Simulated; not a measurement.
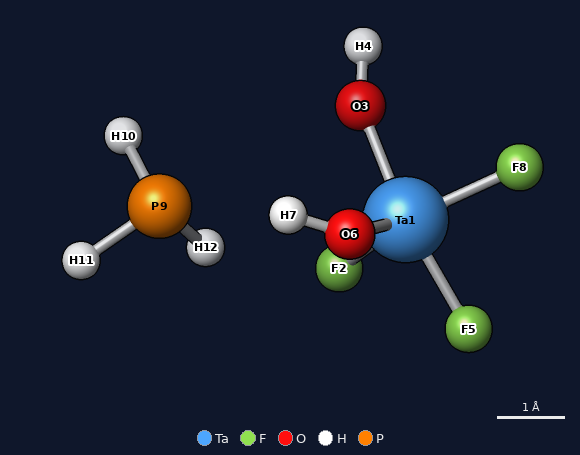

TaPH₅O₂F₃, before the relaxation. A ball-and-stick model, seen at a tilt.

The run was meant to prepare an end point of a later path (reaction) calculation, from a guessed geometry; whether the relaxed structure still is that end point isn't judged here.

Computed with RKS PBE/def2-SVP.

Input file:
```yaml
crystal:
  periodic: [false, false, false]
  atoms:
    - { symbol: Ta, position_ang: [-0.230678, -0.313834, -0.145165] }
    - { symbol: F, position_ang: [1.682463, -0.163275, -0.175232] }
    - { symbol: O, position_ang: [-0.114471, -0.626068, 1.734958] }
    - { symbol: H, position_ang: [-0.147203, -1.150518, 2.548471] }
    - { symbol: F, position_ang: [-0.114813, -0.501145, -2.036192] }
    - { symbol: O, position_ang: [-1.116565, 1.349835, -0.135564] }
    - { symbol: H, position_ang: [-0.9231, 2.062519, 0.523236] }
    - { symbol: F, position_ang: [-1.433254, -1.779623, -0.252552] }
    - { symbol: P, position_ang: [1.261763, 2.553071, 1.706639] }
    - { symbol: H, position_ang: [1.7978, 2.168313, 2.982165] }
    - { symbol: H, position_ang: [2.164941, 3.661774, 1.533389] }
    - { symbol: H, position_ang: [2.027918, 1.606751, 0.958348] }
basis:
  gaussian: { orbitals: def2-SVP }
hamiltonian:
  xc: pbe
relax:
  f_tol: 0.03
  max_steps: 50
```

Launched with:
```bash
dft run input.yaml --threads 4 --pin off --max-ram 5120MiB --backend cpu --events-out ev --progress --plain --runs-dir out
```

**Predict the outcome.**

F2 moves most after the best rigid fit: 1.90 Å. Largest moves by element: F 1.90 Å, H 1.85 Å, O 1.12 Å, P 0.48 Å, Ta 0.46 Å. Some distances before and after: Ta1–F2 1.919 → 1.902 Å, Ta1–O6 1.885 → 1.875 Å, O6–H7 0.990 → 0.996 Å, P9–H12 1.429 → 1.434 Å. Bond angles that change, for instance: Ta1–O6–H7 123.2° → 130.5°, Ta1–O3–H4 156.0° → 150.0°. Among other motions, groups turn about Ta1–O6 by about 40°. The energy falls by 18.3 kJ/mol in 22 accepted moves (23 points after the start). The largest force component goes from 0.33 to 0.0093 eV/Å. The line search rejected the trial step at point 3 of the run, counted from 0.

The structure at the end:

```xyz
12

Ta   -0.3984   -0.6691   -0.3835
F     1.0319   -1.6838   -1.1186
O     0.2466   -1.1080    1.3637
H     0.2536   -1.6982    2.1315
F    -1.1996   -0.8239   -2.1059
O    -0.0407    1.1710   -0.4007
H     0.3853    1.7541    0.2858
F    -2.1446   -1.0808    0.2594
P     1.4159    2.9664    1.8976
H     0.9939    2.8880    3.2660
H     1.5045    4.3978    1.8694
H     2.8064    2.7541    2.1777
```

The end point in the same view:

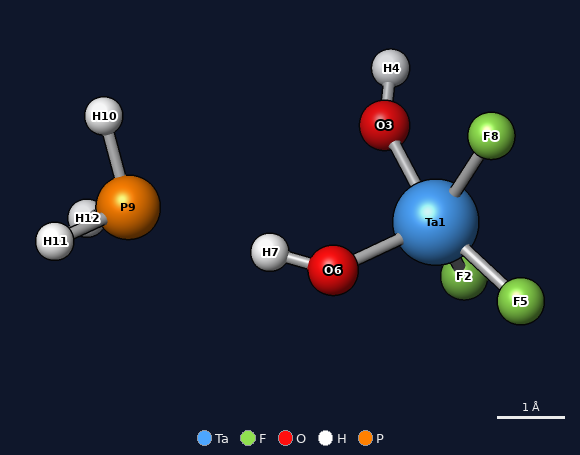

Timing: a run of the PBE/def2-SVP relaxation behind this (12 atoms in its input) needed 44 s (wall time) on 4 threads of Intel Xeon Platinum 8223CL (Skylake/Cascade Lake), with a peak memory of 0.23 GiB. The host was shared, so the time is rough. The program was a development build.
